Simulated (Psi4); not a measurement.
# AlH2O2 (SMILES [OH][Al][OH]), step by step

We compute a structure relaxation (UHF/6-31G), then vibrational wavenumbers of AlH2O2. The job is set up through an ASE script.

Program for the calculation: Psi4 1.11.

**1. Starting point**

The species is AlH2O2 (5 atoms), meant as a doublet with charge 0. SMILES: `[OH][Al][OH]`. The shape is that of a PBE0-D4/def2-TZVP optimisation. This is one conformer, not always the lowest. The run starts from this shape.

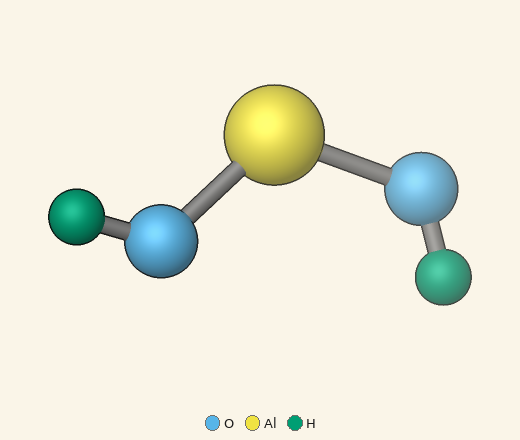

Viewed from a chosen angle; oxygen blue, aluminium yellow, hydrogen teal.

**2. A structure relaxation at UHF/6-31G (density fitting) (run 1)**

File alh2o2.xyz:

```xyz
5
AlH2O2
O     -1.573500    -0.324600    -0.237500
Al     0.018500    -0.825100     0.065000
O      1.249400     0.348300     0.160000
H     -1.809700     0.595800    -0.359200
H      2.165100     0.131800     0.330400
```

File run.py:

```python
import numpy as np
from ase.calculators.psi4 import Psi4
from ase.io import read
from ase.optimize import BFGS

mol = read('alh2o2.xyz')
calc = Psi4(atoms=mol, method='hf', basis='6-31G', memory='1600MB', num_threads=1, charge=0, multiplicity=2, label='calc', reference='uhf')
mol.calc = calc

opt = BFGS(mol)
done = opt.run(fmax=0.01, steps=60)
print('converged:', done)
for s, p in zip(mol.symbols, mol.positions):
    print(f'{s:2s} {p[0]:12.6f} {p[1]:12.6f} {p[2]:12.6f}')
```

Command:

```sh
$ python run.py
```

calc.dat:

```text
[...]
  Running in c1 symmetry.
[...]
  Nuclear repulsion =   93.670416308846285
[...]
  Multiplicity = 2
[...]
  Nalpha       = 16
  Nbeta        = 15
[...]
    Number of basis functions: 35
[...]
   @DF-UHF iter   1:  -392.62038982314027   -9.56143e-01   1.92777e-02 DIIS/ADIIS
[...]
   @DF-UHF iter  13:  -392.80330613088637   -7.38964e-13   3.78042e-09 DIIS
[...]
   @S^2 Observed:                7.522334454E-01
[...]
    Orbital Energies [Eh]
    ---------------------
    Alpha Occupied:
       1A    -58.511926     2A    -20.516573     3A    -20.516531
       4A     -4.932817     5A     -3.246558     6A     -3.243635
       7A     -3.243204     8A     -1.290489     9A     -1.281052
      10A     -0.726583    11A     -0.686631    12A     -0.502228
      13A     -0.491169    14A     -0.467117    15A     -0.465306
      16A     -0.313481
    Alpha Virtual:
      17A      0.082789    18A      0.154648    19A      0.154987
      20A      0.239386    21A      0.295599    22A      0.301252
      23A      0.316388    24A      0.452183    25A      0.475820
[...]
  @DF-UHF Final Energy:  -392.80330613088637
   => Energetics <=
    Nuclear Repulsion Energy =             93.6704163088462849
    One-Electron Energy =                -732.4899089705218103
    Two-Electron Energy =                 246.0161865307891844
    Total Energy =                       -392.8033061308863694
  UHF NO Occupations:
  HONO-2 :   14  A 1.9996489
  HONO-1 :   15  A 1.9993405
[...]
 Multipole Moments:
 ------------------------------------------------------------------------------------
     Multipole            Electronic (a.u.)      Nuclear  (a.u.)        Total (a.u.)
 ------------------------------------------------------------------------------------
 L = 1.  Multiply by 2.5417464519 to convert [e a0] to [Debye]
 Dipole X            :         -0.0772047            0.0828152            0.0056104
 Dipole Y            :         -1.9075451            2.1713487            0.2638035
 Dipole Z            :          0.1571842           -0.1799400           -0.0227557
 Magnitude           :                                                    0.2648426
[...]
  -Total Gradient:
     Atom            X                  Y                   Z
    ------   -----------------  -----------------  -----------------
       1       -0.000122271491     0.000112098897    -0.000032759931
       2       -0.000013466835    -0.000041399052    -0.000000229369
       3        0.000105614090     0.000032491220     0.000021255808
       4        0.000168247041    -0.000086864231     0.000037224704
       5       -0.000138122805    -0.000016326833    -0.000025491212
[...]
```

The script printed:

```text
Step     Time          Energy          fmax
BFGS:    0 hh:mm:ss   -10688.363432        1.456776
BFGS:    1 hh:mm:ss   -10688.404486        1.285706
BFGS:    2 hh:mm:ss   -10688.443804        0.759967
BFGS:    3 hh:mm:ss   -10688.510644        0.994584
BFGS:    4 hh:mm:ss   -10688.538822        1.029454
BFGS:    5 hh:mm:ss   -10688.596521        1.072022
BFGS:    6 hh:mm:ss   -10688.637761        0.757847
BFGS:    7 hh:mm:ss   -10688.668346        0.640471
BFGS:    8 hh:mm:ss   -10688.692692        0.949134
BFGS:    9 hh:mm:ss   -10688.715567        0.427116
BFGS:   10 hh:mm:ss   -10688.698458        1.550748
BFGS:   11 hh:mm:ss   -10688.719091        0.159237
BFGS:   12 hh:mm:ss   -10688.719756        0.168728
BFGS:   13 hh:mm:ss   -10688.720242        0.104856
BFGS:   14 hh:mm:ss   -10688.720554        0.086430
BFGS:   15 hh:mm:ss   -10688.721052        0.108066
BFGS:   16 hh:mm:ss   -10688.721824        0.103211
BFGS:   17 hh:mm:ss   -10688.722311        0.050546
BFGS:   18 hh:mm:ss   -10688.722383        0.017796
BFGS:   19 hh:mm:ss   -10688.722395        0.009923
converged: True
O     -1.445397    -0.049584    -0.242179
Al    -0.024371    -0.895315     0.064559
O      1.461210    -0.125730     0.238038
H     -2.139966     0.552587    -0.408701
H      2.198324     0.444243     0.306982
```

Run time: 6.9 s. Hardware: 1 thread of Intel Xeon 6975P-C (Granite Rapids), shared host; peak memory 0.21 GiB.

The path in brief:

```tsv
step	energy from the first frame kept (eV)	largest force (eV/Å)
0	0.0000	1.4568
1	-0.0411	1.2857
2	-0.0804	0.7600
3	-0.1472	0.9946
4	-0.1754	1.0294
5	-0.2331	1.0720
6	-0.2743	0.7578
7	-0.3049	0.6405
8	-0.3293	0.9491
9	-0.3521	0.4271
10	-0.3350	1.5508
11	-0.3557	0.1592
12	-0.3563	0.1687
13	-0.3568	0.1049
14	-0.3571	0.0864
15	-0.3576	0.1081
16	-0.3584	0.1032
17	-0.3589	0.0506
18	-0.3590	0.0178
19	-0.3590	0.0099
```

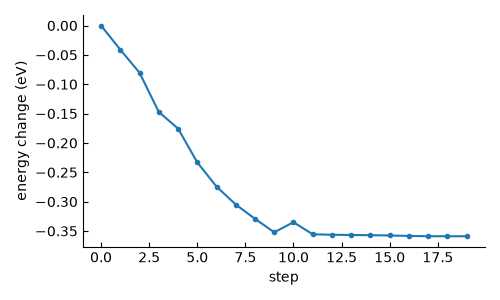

Energy along the run.

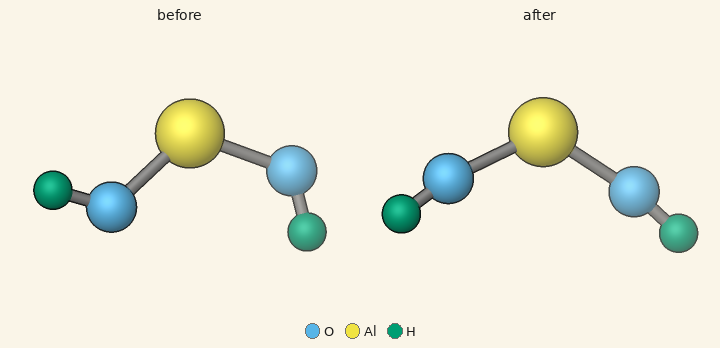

Before and after, at one scale.

After the run. Bond lengths: O1–Al2 1.682 Å, Al2–O3 1.682 Å, O1–H4 0.934 Å, O3–H5 0.934 Å. Angles: O1–Al2–O3 122.3°, Al2–O1–H4 170.0°, Al2–O3–H5 169.6°.

**3. Vibrational wavenumbers at UHF/6-31G (density fitting) (run 2)**

File alh2o2.sdf:

```

     RDKit          3D

  5  4  0  0  0  0  0  0  0  0999 V2000
   -1.5107    0.0292   -0.2600 O   0  0  0  0  0  0  0  0  0  0  0  0
   -0.0896   -0.8165    0.0467 Al  0  0  0  0  0  2  0  0  0  0  0  0
    1.3959   -0.0469    0.2202 O   0  0  0  0  0  0  0  0  0  0  0  0
   -2.2052    0.6314   -0.4265 H   0  0  0  0  0  0  0  0  0  0  0  0
    2.1331    0.5231    0.2891 H   0  0  0  0  0  0  0  0  0  0  0  0
  2  1  1  0
  3  2  1  0
  4  1  1  0
  5  3  1  0
M  RAD  1   2   2
M  END
$$$$
```

File run.py:

```python
import numpy as np
from ase.calculators.psi4 import Psi4
from ase.io import read
from ase.vibrations import Vibrations

atoms = read('alh2o2.sdf')
calc = Psi4(atoms=atoms, method='scf', basis='6-31G', memory='1600MB', num_threads=1, charge=0, multiplicity=2, label='psi4-calc', reference='uhf')
atoms.calc = calc

vib = Vibrations(atoms, delta=0.02)
vib.run()
vib.summary()
```

Command:

```sh
$ python run.py
```

psi4-calc.dat:

```text
[...]
  Running in c1 symmetry.
[...]
  Nuclear repulsion =   93.659514607941006
[...]
  Multiplicity = 2
[...]
  Nalpha       = 16
  Nbeta        = 15
[...]
    Number of basis functions: 35
[...]
   @DF-UHF iter   1:  -392.62034985526458   -9.57326e-01   1.92769e-02 ADIIS/DIIS
[...]
   @DF-UHF iter  13:  -392.80329893122939   -3.41061e-13   3.81011e-09 DIIS
[...]
   @S^2 Observed:                7.522378738E-01
[...]
    Orbital Energies [Eh]
    ---------------------
    Alpha Occupied:
       1A    -58.511912     2A    -20.516670     3A    -20.516531
       4A     -4.932801     5A     -3.246541     6A     -3.243620
       7A     -3.243189     8A     -1.290231     9A     -1.280767
      10A     -0.726294    11A     -0.686327    12A     -0.502161
      13A     -0.491111    14A     -0.467079    15A     -0.465242
      16A     -0.313418
    Alpha Virtual:
      17A      0.082810    18A      0.154625    19A      0.155037
      20A      0.239408    21A      0.295354    22A      0.300944
      23A      0.316454    24A      0.452180    25A      0.475866
[...]
  @DF-UHF Final Energy:  -392.80329893122939
   => Energetics <=
    Nuclear Repulsion Energy =             93.6595146079410057
    One-Electron Energy =                -732.4708978949919356
    Two-Electron Energy =                 246.0080843558215520
    Total Energy =                       -392.8032989312293921
  UHF NO Occupations:
  HONO-2 :   14  A 1.9996475
  HONO-1 :   15  A 1.9993403
[...]
 Multipole Moments:
 ------------------------------------------------------------------------------------
     Multipole            Electronic (a.u.)      Nuclear  (a.u.)        Total (a.u.)
 ------------------------------------------------------------------------------------
 L = 1.  Multiply by 2.5417464519 to convert [e a0] to [Debye]
 Dipole X            :         -0.0774651            0.0828525            0.0053874
 Dipole Y            :         -1.9077155            2.1713893            0.2636739
 Dipole Z            :          0.1597256           -0.1614880           -0.0017624
 Magnitude           :                                                    0.2637348
[...]
  -Total Gradient:
     Atom            X                  Y                   Z
    ------   -----------------  -----------------  -----------------
       1       -0.000166996054     0.000164565372    -0.000105478979
       2        0.000027707011    -0.000050291872     0.000195597504
       3       -0.001650740159    -0.001322924905    -0.000575761441
       4        0.000195175262    -0.000119867634     0.000065254659
       5        0.001594853940     0.001328519038     0.000420388257
[...]
```

Standard output:

```text
---------------------
  #    meV     cm^-1
---------------------
  0    2.8i     22.9i
  1    0.8i      6.2i
  2    0.1i      0.8i
  3    0.0i      0.2i
  4    0.0       0.1
  5    1.7      13.6
  6   28.3     228.3
  7   31.1     250.4
  8   45.3     365.0
  9   52.0     419.4
 10   58.8     474.3
 11  103.5     835.1
 12  120.7     973.4
 13  534.1    4307.8
 14  534.5    4311.2
---------------------
Zero-point energy: 0.755 eV
```

Wall time 11 s (1 thread of Intel Xeon 6975P-C (Granite Rapids), shared host); peak memory 0.24 GiB.

**4. What came out**

| quantity | value |
| --- | --- |
| run 1, UHF/6-31G: total energy at the end | -392.80331 Eh |
| run 1, UHF/6-31G: dipole moment | 0.67 D |
| run 1, UHF/6-31G: HOMO energy (highest over α and β) | -8.53 eV |
| run 1, UHF/6-31G: LUMO energy (lowest over α and β) | 1.11 eV |
| run 1, UHF/6-31G: ⟨S²⟩ | 0.752 |

In words: The optimisation (run 1, UHF/6-31G) took 19 steps and changed the energy by -0.359 eV.
